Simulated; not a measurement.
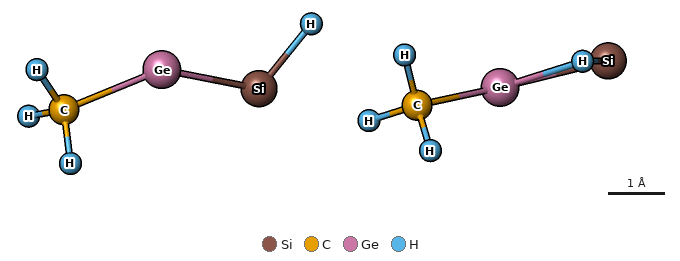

Two geometries of CH₄GeSi, drawn at one scale. One is the start of a relaxation, the other its converged end. A ball-and-stick model, seen at a tilt.

These are results of RKS PBE0-D4/def2-TZVP, not measurements. (force threshold 0.005 eV/Å; at most 200 steps)

> Which geometry has the lower energy?

The right one is the relaxed one. After 38 accepted moves (47 points after the start) the energy has fallen by 0.379 eV. Largest force component: 0.53 eV/Å at the start, 0.00032 eV/Å at the end. The line search rejected the trial steps at points 14, 21, 22, 27, 28, 31, 32, 40 and more of the run, counted from 0. The forces were under the threshold at step 19 (counted from 0), but the run went on from there. The atom that moves furthest after the best rigid fit is an H atom (1.75 Å). Largest moves by element: H 1.75 Å, Ge 0.84 Å, Si 0.62 Å, C 0.26 Å. Some distances before and after: Ge–H 2.982 → 1.771 Å, H–Si 1.525 → 1.679 Å, Ge–Si 2.172 → 2.152 Å, C–H 1.109 → 1.090 Å. Bond angles that change, for instance: Ge–Si–H 106.2° → 53.4°, Si–Ge–C 144.2° → 162.5°, Ge–C–H 109.9° → 107.7°. Among other motions, torsion angles change about Ge–Si by about 180°, C–Ge by about 125°.

Cost: the PBE0-D4/def2-TZVP run behind this (7 atoms in its input) took 2.1 min of wall time on 2 threads of Arm Neoverse V2. Launch command: `dft run in.yaml --threads 2 --pin off --events-out ev --progress --plain --max-ram 4352MiB`. The host was shared, and the program was a development build.
